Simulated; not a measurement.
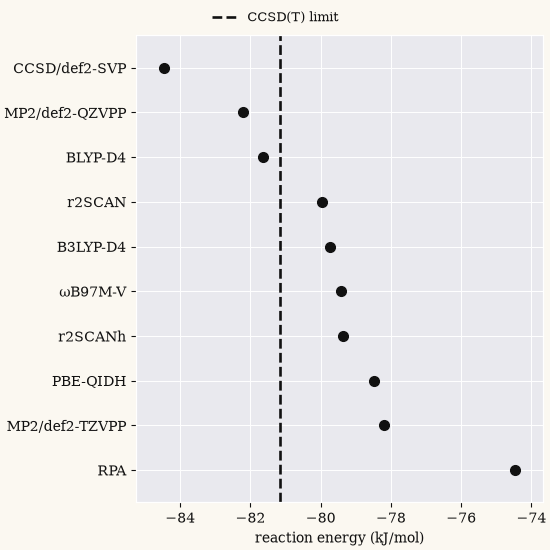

Electronic reaction energy of SnN₂H₄ ([NH2][Sn][NH2]) [singlet] + C₂H₅F (CCF) → SnNH₂F ([NH2][Sn][F]) [singlet] + C₂H₇N (CCN) (SMILES in brackets) at several levels (functionals in def2-TZVPP unless a basis is named), isolated molecules at PBE0-D4 triple-zeta geometries, minima by their frequencies, no zero-point or thermal terms. The line is frozen-core CCSD(T) at the basis limit (MP2 extrapolated from triple and quadruple zeta, plus CCSD(T) less MP2 in a smaller set). PBE-QIDH and RPA hold a correlation term that converges slowly with the basis, so part of the distance to the limit is basis error. No dispersion term is added to r2SCAN, r2SCANh and PBE-QIDH. The distance of CCSD/def2-SVP, MP2/def2-QZVPP and MP2/def2-TZVPP to the limit includes basis error. Core potentials past Kr. The limit lies 5.5 kJ/mol from CCSD(T)/def2-TZVPP, so the line itself is uncertain by a part of that.

**What do zero-point energy and temperature add?**

Zero-point change 5.7 kJ/mol; at 298.15 K and 1 bar the CCSD(T) limit plus thermal terms gives an enthalpy of reaction of −77.2 and a free energy of −75.8 kJ/mol (harmonic PBE0-D4 modes, ideal gas).

**Which level comes closest to the line (CCSD(T) limit), and which misses most?**

Closest BLYP-D4 (−81.6 kJ/mol), against −81.2 kJ/mol; farthest RPA (−74.5 kJ/mol).

Known limits of this run: outer-core shells are correlated without core-valence functions, which makes the correlated values less sure; spin-orbit coupling is left out, and with Sn it can shift these values.
